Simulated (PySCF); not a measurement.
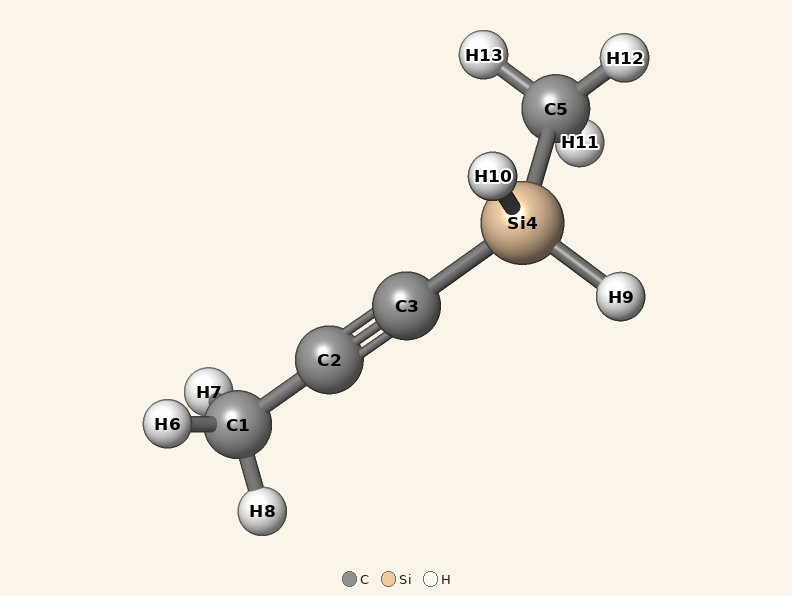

Computed geometry: PBE0-D3(BJ)/def2-SVP optimisation. No frequency run is at hand to confirm it as a minimum. Method: delta-SCF UKS PBE, pcX-2 on the ionised atom, pcseg-1 elsewhere, spin-free X2C (PySCF 2.14.0).

Give the core-electron binding energies (to vacuum; p and d levels without spin–orbit splitting) of C1 1s, C2 1s, C3 1s, Si4 1s, Si4 2p, C5 1s.

```csv
atom,level,binding energy (eV)
C1,1s,290.8
C2,1s,289.4
C3,1s,288.7
Si4,1s,1843.1
Si4,2p,106.1
C5,1s,289.3
```

Run time: the PySCF run behind this (13 atoms in its input) took 33 s of wall time on one thread of Arm Neoverse N1, with a peak memory of 0.54 GiB. The host was shared, so the time is rough.
